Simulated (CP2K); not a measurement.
**OH− (hydroxide) at PM3**

What is the vertical ionisation energy of OH− (hydroxide) at PM3? 

The results are computed with CP2K 2026.2.

## Step 1: The structure to begin with

OH− has 2 atoms, charge -1, and is taken as a singlet. As SMILES, `[OH-]`. The coordinates come from a PBE0-D4/def2-TZVPD relaxation.

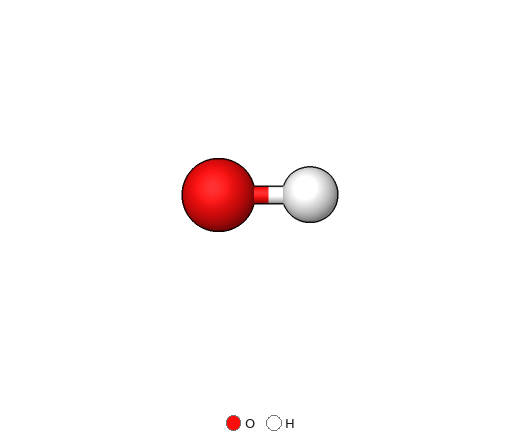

Viewed from a chosen angle; oxygen red, hydrogen white.

## Step 2: A single-point energy at PM3

molecule.pdb

```
HETATM    1 O    MOL A   1       0.412  -0.132   0.212  1.00  0.00           O
HETATM    2 H    MOL A   1      -0.412   0.132  -0.212  1.00  0.00           H
END
```

run.inp

```
&GLOBAL
 PROJECT run
 RUN_TYPE ENERGY
 PRINT_LEVEL MEDIUM
&END GLOBAL

&FORCE_EVAL
 METHOD QUICKSTEP
 &DFT
  CHARGE -1
  MULTIPLICITY 1
  &QS
   METHOD PM3
   EPS_DEFAULT 1.0E-10
   &SE
    &COULOMB
     CUTOFF [angstrom] 50
     RC_RANGE [angstrom] 0
    &END COULOMB
    &EXCHANGE
     CUTOFF [angstrom] 50
     RC_RANGE [angstrom] 0
    &END EXCHANGE
   &END SE
  &END QS
  &POISSON
   PERIODIC NONE
   POISSON_SOLVER ANALYTIC
  &END POISSON
  &SCF
   SCF_GUESS ATOMIC
   EPS_SCF 1.0E-07
   MAX_SCF 40
   &OT ON
    MINIMIZER DIIS
    PRECONDITIONER FULL_ALL
   &END OT
   &OUTER_SCF
    EPS_SCF 1.0E-07
    MAX_SCF 5
   &END OUTER_SCF
  &END SCF
  &PRINT
   &MOMENTS
    PERIODIC F
    REFERENCE COM
    MAX_MOMENT 1
   &END MOMENTS
   &MO_CUBES
    NLUMO 1
    NHOMO -1
    WRITE_CUBE F
   &END MO_CUBES
   &HIRSHFELD OFF
   &END HIRSHFELD
  &END PRINT
 &END DFT
 &SUBSYS
  &CELL
   ABC [angstrom] 8.8 8.3 8.4
   PERIODIC NONE
  &END CELL
  &TOPOLOGY
   COORD_FILE_NAME molecule.pdb
   COORD_FILE_FORMAT PDB
   CONN_FILE_FORMAT OFF
   &CENTER_COORDINATES
   &END CENTER_COORDINATES
  &END TOPOLOGY
 &END SUBSYS
&END FORCE_EVAL
```

Command:

```sh
$ OMP_NUM_THREADS=1 cp2k.psmp -i run.inp -o run.out
```

What it wrote:

```text
CP2K| version string:                                       CP2K version 2026.2
[...]
 GLOBAL| Method name                                                        CP2K
[...]
 GLOBAL| Run type                                                         ENERGY
[...]
                             - Atoms:                                          2
[...]
                             - Spherical basis functions:                      5
[...]
 Number of electrons:                                                          8
[...]
     1 OT DIIS     0.15E+00    0.0     0.32538859       -10.4537608425 -1.05E+01
[...]
    27 OT DIIS     0.15E+00    0.0     0.00000005       -11.3188778921 -2.61E-12
  *** SCF run converged in    27 steps ***
  Core-core repulsion energy [eV]:                             70.01261037354134
  Core Hamiltonian energy [eV]:                              -561.53200583026569
  Two-electron integral energy [eV]:                          367.03412861726008
  Electronic energy [eV]:                                    -378.01494152163565
  Total energy [eV]:                                         -308.00233114809436
  Atomic reference energy [eV]:                               307.25760635983789
  Heat of formation [kcal/mol]:                               -17.17376296186244
[...]
 SE_DIPOLE| Moment [Debye]          0.93780281      -0.30046090       0.48255841
 SE_DIPOLE| Derivative [a.u.]       0.00000000       0.00000000       0.00000000
 *** WARNING in qs_scf_post_se.F:140 :: Printing of MO cube files not ***
 *** implemented for Semi-Empirical method.                           ***
 ENERGY| Total FORCE_EVAL ( QS ) energy [hartree]            -11.318877892124712
[...]
```

Wall time 0.44 s (1 thread of Arm Neoverse V1, shared host).

## Step 3: Doublet neutral OH at the same level

molecule.pdb is that of step 2.

job.inp

```
&GLOBAL
   PROJECT job
   RUN_TYPE ENERGY
   PRINT_LEVEL MEDIUM
&END

&FORCE_EVAL
   METHOD QUICKSTEP
   &DFT
      MULTIPLICITY 2
      LSD T
      &QS
         METHOD PM3
         EPS_DEFAULT 1.0E-10
         &SE
            &COULOMB
               CUTOFF [angstrom] 50
               RC_RANGE [angstrom] 0
            &END
            &EXCHANGE
               CUTOFF [angstrom] 50
               RC_RANGE [angstrom] 0
            &END
         &END
      &END
      &POISSON
         PERIODIC NONE
         POISSON_SOLVER ANALYTIC
      &END
      &SCF
         SCF_GUESS ATOMIC
         EPS_SCF 1.0E-07
         MAX_SCF 40
         &OT
            MINIMIZER DIIS
            PRECONDITIONER FULL_ALL
         &END
         &OUTER_SCF
            EPS_SCF 1.0E-07
            MAX_SCF 5
         &END
      &END
      &PRINT
         &MOMENTS
            PERIODIC F
            REFERENCE COM
            MAX_MOMENT 1
         &END
         &MO_CUBES
            NLUMO 1
            NHOMO -1
            WRITE_CUBE F
         &END
         &HIRSHFELD OFF
         &END
      &END
   &END
   &SUBSYS
      &CELL
         ABC 8.8 8.3 8.4
         PERIODIC NONE
      &END
      &TOPOLOGY
         COORD_FILE_NAME molecule.pdb
         COORD_FILE_FORMAT PDB
         CONN_FILE_FORMAT OFF
         &CENTER_COORDINATES
         &END
      &END
   &END
&END
```

Command:

```sh
$ OMP_NUM_THREADS=1 cp2k.psmp job.inp > job.out
```

What it wrote:

```text
CP2K| version string:                                       CP2K version 2026.2
[...]
 GLOBAL| Method name                                                        CP2K
[...]
 GLOBAL| Run type                                                         ENERGY
[...]
                             - Atoms:                                          2
[...]
                             - Spherical basis functions:                      5
[...]
 Number of electrons:                                                          4
[...]
     1 OT DIIS     0.15E+00    0.0     0.21202653       -10.4492579589 -1.04E+01
[...]
    29 OT DIIS     0.15E+00    0.0     0.00000006       -11.2862554471 -1.28E-13
  *** SCF run converged in    29 steps ***
  Core-core repulsion energy [eV]:                             70.01261037354134
  Core Hamiltonian energy [eV]:                              -497.36606079229693
  Two-electron integral energy [eV]:                          240.47764229108222
  Electronic energy [eV]:                                    -377.12723964675581
  Total energy [eV]:                                         -307.11462927321452
  Atomic reference energy [eV]:                               307.25760635983789
  Heat of formation [kcal/mol]:                                 3.29713020617523
[...]
 SE_DIPOLE| Moment [Debye]          1.20443468      -0.38588686       0.61975765
 SE_DIPOLE| Derivative [a.u.]       0.00000000       0.00000000       0.00000000
 *** WARNING in qs_scf_post_se.F:140 :: Printing of MO cube files not ***
 *** implemented for Semi-Empirical method.                           ***
 ENERGY| Total FORCE_EVAL ( QS ) energy [hartree]            -11.286255447064244
[...]
```

Run time: 0.64 s. Hardware: 1 thread of Arm Neoverse V1, shared host.

## Step 4: What came out

At PM3:

| quantity | value |
| --- | --- |
| singlet OH−: total energy | -11.31888 Eh |
| singlet OH−: heat of formation | -17.2 kcal/mol |
| doublet neutral OH: total energy | -11.28626 Eh |
| doublet neutral OH: dipole moment | 1.41 D |
| doublet neutral OH: heat of formation | 3.3 kcal/mol |
| vertical detachment energy (to the doublet neutral) | 0.888 eV |

Removing an electron at fixed nuclei costs 0.89 eV (85.7 kJ/mol).
